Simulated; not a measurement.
# doublet [S2F2]+ at 6 levels

Wanted: a comparison of 6 runs (U-revPBE/6-311+G**, U-wB97X/6-311+G**, UHSE06/6-311+G**, RPA@PBE/6-311+G**, UMP2/6-311+G**, UCCSD/6-311+G**) of doublet [S2F2]+. 

The calculation is run with an electronic-structure code.

35 further runs of the same task are left out: 35 set aside as unsound or not needed.

**1. Starting point**

The species is [S2F2]+ (4 atoms), meant as a doublet with charge +1. As SMILES of the parent species, `FSSF`. The shape is that of a PBE0-D4/def2-TZVP optimisation. That shape belongs to the parent species and isn't relaxed for this state.

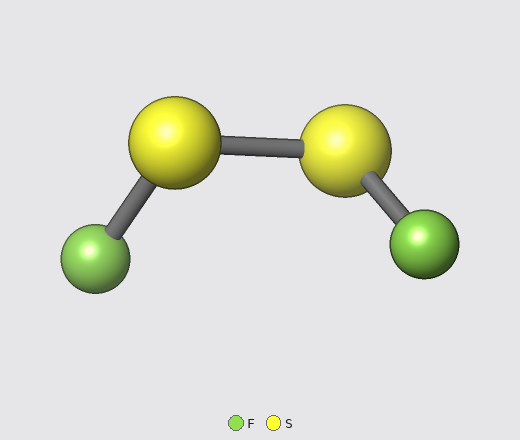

Viewed from a chosen angle; fluorine green, sulfur yellow.

**2. The energy at U-revPBE/6-311+G(d,p) (run 1)**

run.yaml

```yaml
crystal:
  periodic: [false, false, false]
  atoms:
    - symbol: F
      position_ang: [-1.783750, -0.199930, -0.621590]
    - symbol: S
      position_ang: [-0.467670, 0.764150, -0.632370]
    - symbol: S
      position_ang: [1.044990, -0.276390, -0.184720]
    - symbol: F
      position_ang: [1.206410, -0.287820, 1.438680]
basis:
  gaussian: {orbitals: 6-311+G_st__st_-spherical.json}
total_charge: 1
magnetization: {spin_polarized: true, initial_magnetization: 1}
hamiltonian: {xc: {name: revPBE}}
accuracy: high
output: {orbitals: {seedname: orbitals}}
```

The basis set 6-311+G** is read from a file made from the Basis Set Exchange's data (not shown).

The run is started by

```console
$ dft run run.yaml --threads 1 --pin off --max-ram 3480MiB --events-out events.jsonl --progress --plain --runs-dir runs
```

The program printed:

```text
Warning: RAYON_NUM_THREADS=1 ignored (pool sized by the plan → 1); use --threads N
Functional definition: revPBE
  name "revPBE"
  parameter kappa = 1.245
  parameter beta = 0.06672455060314922
  exchange = pbe_x(kappa = kappa, mu = beta*pi^2/3)
  correlation = pbe_c(beta = beta)
1776 factors; integrals over basis functions are off by at most 3.7e-9 eV
mean field evaluation 1: about -27076.7588 eV, gradient 6.5e1 eV
mean field evaluation 2: about -26904.2586 eV, gradient 2.1e2 eV
mean field evaluation 4: about -27088.2291 eV, gradient 1.3e1 eV
mean field evaluation 8: about -27089.0073 eV, gradient 2.4e-1 eV
mean field evaluation 16: about -27089.0030 eV, gradient 3.1e-4 eV
mean field evaluation 32: about -27087.2391 eV, gradient 7.3e0 eV
mean field -27089.00303843 eV, -995.5025000766 hartree, gradient 8.4e-9 eV, S^2 0.755231; 4 other end points of the search recorded, 0 dependent functions left out
reference -27089.00304572 eV, -995.5025003443 hartree; 25, 24 occupied and 79, 80 virtual orbitals, 1776 factors
Total energy: -27089.00304572 eV, -995.5025003443 hartree
```

Run time: 32 s. Hardware: 1 thread of Arm Neoverse V1, shared host; peak memory 0.29 GiB.

**3. A single-point energy at U-wB97X/6-311+G(d,p) (run 2)**

input.yaml

```yaml
crystal:
  periodic: [false, false, false]
  atoms:
    - {symbol: F, position_ang: [-1.783750, -0.199930, -0.621590]}
    - {symbol: S, position_ang: [-0.467670, 0.764150, -0.632370]}
    - {symbol: S, position_ang: [1.044990, -0.276390, -0.184720]}
    - {symbol: F, position_ang: [1.206410, -0.287820, 1.438680]}
basis:
  gaussian: {orbitals: 6-311+G_st__st_-spherical.json}
total_charge: 1
magnetization: {spin_polarized: true, initial_magnetization: 1}
hamiltonian: {xc: {name: wB97X}}
accuracy: high
output: {orbitals: {seedname: orbitals}}
```

The basis set 6-311+G** is read from a file made from the Basis Set Exchange's data (not shown).

The run is started by

```console
$ dft run input.yaml --threads 1 --pin off --max-ram 3480MiB --events-out events.jsonl --progress --plain --runs-dir runs
```

The program printed:

```text
Warning: RAYON_NUM_THREADS=1 ignored (pool sized by the plan → 1); use --threads N
Functional definition: wB97X
  name "wB97X"
  parameter omega = 0.3/bohr
  parameter cx = 0.157706
  parameter cx1 = 0.726479
  parameter cx2 = 1.04760
  parameter cx3 = -5.70635
  parameter cx4 = 13.2794
  parameter css1 = -4.33879
  parameter css2 = 18.2308
  parameter css3 = -31.7430
  parameter css4 = 17.2901
  parameter cos1 = 2.37031
  parameter cos2 = -11.3995
  parameter cos3 = 6.58405
  parameter cos4 = -3.78132
  exchange = spin_sum(e_x_unif_sr(omega)*poly(b97_u_x, 1 - cx, cx1, cx2, cx3, cx4)) + cx*exact_x_sr(omega)
      + exact_x_lr(omega)
  correlation = spin_sum(e_c_pw_same_spin*poly(b97_u_same, 1, css1, css2, css3, css4))
      + integral(e_c_pw_opposite_spin*poly(b97_u_opposite, 1, cos1, cos2, cos3, cos4))
1776 factors; integrals over basis functions are off by at most 3.7e-9 eV
365 factors; integrals over basis functions are off by at most 1.8e-9 eV
mean field evaluation 1: about -27082.9841 eV, gradient 5.5e1 eV
mean field evaluation 2: about -27065.6945 eV, gradient 9.4e1 eV
mean field evaluation 4: about -27092.1619 eV, gradient 1.4e0 eV
mean field evaluation 8: about -27092.3309 eV, gradient 1.6e-1 eV
mean field evaluation 16: about -27092.3332 eV, gradient 7.2e-3 eV
mean field evaluation 32: about -27092.3332 eV, gradient 7.5e-7 eV
mean field -27092.33323414 eV, -995.6248825118 hartree, gradient 2.4e-8 eV, S^2 0.772843; 1 other end points of the search recorded, 0 dependent functions left out
reference -27092.33322922 eV, -995.6248823310 hartree; 25, 24 occupied and 79, 80 virtual orbitals, 1776 factors
Total energy: -27092.33322922 eV, -995.6248823310 hartree
```

Wall time 2.2 min (1 thread of Arm Neoverse V1, shared host); peak memory 0.86 GiB.

Runs 3 to 5 aren't shown in full; the table further down has their settings and results.

**4. The energy at UCCSD/6-311+G(d,p) (run 6)**

molecule.yaml

```yaml
crystal:
  periodic: [false, false, false]
  atoms:
    - {symbol: F, position_ang: [-1.783750, -0.199930, -0.621590]}
    - {symbol: S, position_ang: [-0.467670, 0.764150, -0.632370]}
    - {symbol: S, position_ang: [1.044990, -0.276390, -0.184720]}
    - {symbol: F, position_ang: [1.206410, -0.287820, 1.438680]}
basis:
  gaussian: {orbitals: 6-311+G_st__st_-spherical.json}
total_charge: 1
magnetization: {spin_polarized: true, initial_magnetization: 1}
correlation: {method: ccsd, frozen_orbitals: {F: 1, S: 5}}
accuracy: high
scf: {omitted_lower_state_checks: [cluster_reference, increment]}
```

The basis set 6-311+G** is read from a file made from the Basis Set Exchange's data (not shown).

The run is started by

```console
$ dft run molecule.yaml --threads 1 --pin off --max-ram 3480MiB --events-out events.jsonl --progress --plain --runs-dir runs
```

The program printed:

```text
Warning: RAYON_NUM_THREADS=1 ignored (pool sized by the plan → 1); use --threads N
[... 16 lines left out ...]
12 core orbitals not correlated: weight in the atoms' cores, before any rotation towards them, 1.000 or more for the frozen orbitals, at most 0.000 for the correlated occupied ones
[... 41 lines left out ...]
Total energy: -27054.29573873 eV, -994.2270303382 hartree
Checks for a lower state left out: cluster_reference, increment
```

Wall time 2.2 min (1 thread of Arm Neoverse V1, shared host); peak memory 1.4 GiB.

**5. Overview of the runs**

| run | level | frozen core orbitals | energy (Eh) | ⟨S²⟩ | wall time |
| --- | --- | --- | --- | --- | --- |
| 1 | U-revPBE/6-311+G** | – | -995.502500 | 0.755 | 32 s |
| 2 | U-wB97X/6-311+G** | – | -995.624882 | 0.773 | 2.2 min |
| 3 | UHSE06/6-311+G** | – | -995.198807 | 0.766 | 30 s |
| 4 | RPA@PBE/6-311+G** | 12 | -994.515173 | 0.755 | 32 s |
| 5 | UMP2/6-311+G** | 12 | -994.202477 | 0.782 | 21 s |
| 6 | UCCSD/6-311+G** | 12 | -994.227030 | 0.782 | 2.2 min |

**6. Results**

| quantity | value |
| --- | --- |
| run 6: total energy | -994.22703 Eh |
| run 6: correlation energy (12 core orbitals frozen) | -692.0 mEh |
| run 6: ⟨S²⟩ of the reference determinant | 0.782 |
| run 6: T1 diagnostic | 0.056 |

In words: Totals of different functionals can't be ranked against each other. All runs together took 6.3 min, the longest 2.2 min.
